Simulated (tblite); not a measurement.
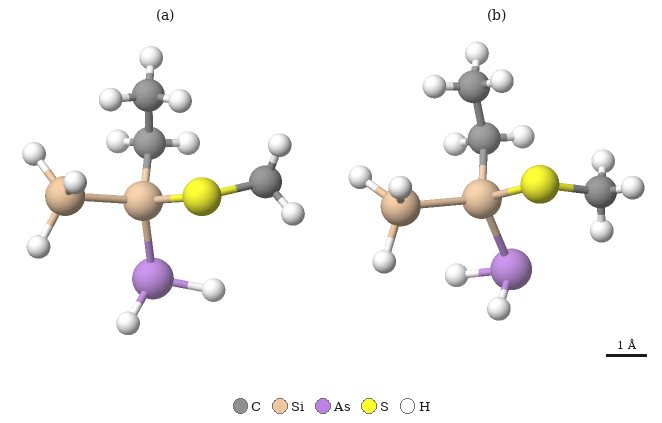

The structure of C$_{3}$H$_{13}$AsSSi$_{2}$ before (left) and after (right) a relaxation, at one scale.

The picture is a ball-and-stick view, seen face on.

These are results of GFN2-xTB geometry optimisation, gas phase in tblite, not measurements. 

Summarise the run.

Answer. After 179 geometry steps the energy has fallen by 105.6 kJ/mol. An H atom moves most after the best rigid fit: 1.91 Å. Largest moves by element: H 1.91 Å, As 0.73 Å, S 0.41 Å, Si 0.34 Å, C 0.28 Å. Some distances before and after: Si–Si 2.249 → 2.342 Å, As–H 1.568 → 1.498 Å, As–Si 2.307 → 2.375 Å, C–Si 1.865 → 1.928 Å. Bond angles that change, for instance: Si–As–H 107.4° → 89.5°, H–As–H 106.3° → 89.8°, Si–As–H 106.5° → 91.5°. Among other motions, groups turn about C–S by about 55°, S–Si by about 30°. Cost: 6.8 s on 1 thread of Intel(R) Xeon(R) Processor @ 2.50GHz (shared host).
